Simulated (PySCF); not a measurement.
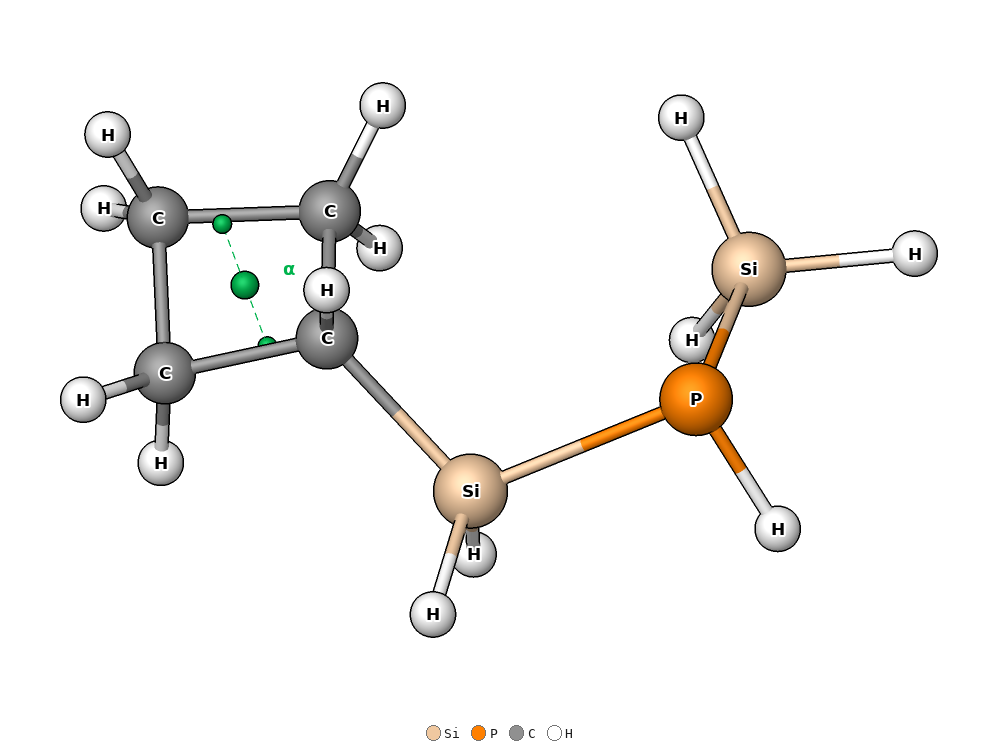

The small points mark where nucleus-independent chemical shifts (NICS) were computed: at the centre of each lettered ring and 1 Å above and below it. The geometry was computed by an optimisation with PBE0-D3(BJ)/def2-SVP. No frequency run is at hand to confirm it as a minimum. Method: GIAO PBE0/pcSseg-1 NMR shielding, non-relativistic, IEF-PCM dimethylsulfoxide (PySCF 2.14.0).

Give NICS(0), NICS(1) and the out-of-plane component NICS(1)zz for each ring (means of the two sides).

| ring | members | NICS(0) | NICS(1) | NICS(1)zz |
| --- | --- | --- | --- | --- |
| α | C4 | −0.1 | −0.5 | 5.5 |

Values in ppm.

The PBE0/pcSseg-1 NMR shielding run behind this (20 atoms in its input) took 1.8 min of wall time on one thread of Intel Xeon at 2.5 GHz, with a peak memory of 1.3 GiB. The host was shared with other jobs.
